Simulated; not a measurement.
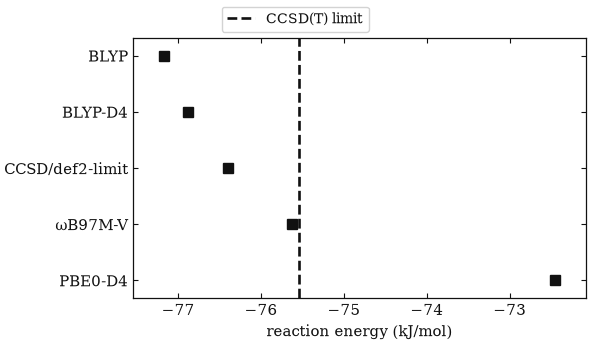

Electronic reaction energy of C₃H₉FSi (CC[SiH](C)F) + CH₅N (CN) → C₂H₈FNSi (CN[SiH](C)F) + C₂H₆ (CC) (SMILES in brackets) at several levels (functionals in def2-TZVPP unless a basis is named), isolated molecules at PBE0-D4 triple-zeta geometries, minima by their frequencies, no zero-point or thermal terms. The line is frozen-core CCSD(T) at the basis limit (MP2 extrapolated from triple and quadruple zeta, plus CCSD(T) less MP2 in a smaller set). No dispersion term is added to BLYP.

What range do the values span, the line included?

Answer. From −77.2 kJ/mol (BLYP) to −72.5 kJ/mol (PBE0-D4).

Which level comes closest to the line (CCSD(T) limit), and which misses most?

Answer. Closest ωB97M-V (−75.6 kJ/mol), against −75.5 kJ/mol; farthest PBE0-D4 (−72.5 kJ/mol).

Note: one conformer of each flexible molecule.
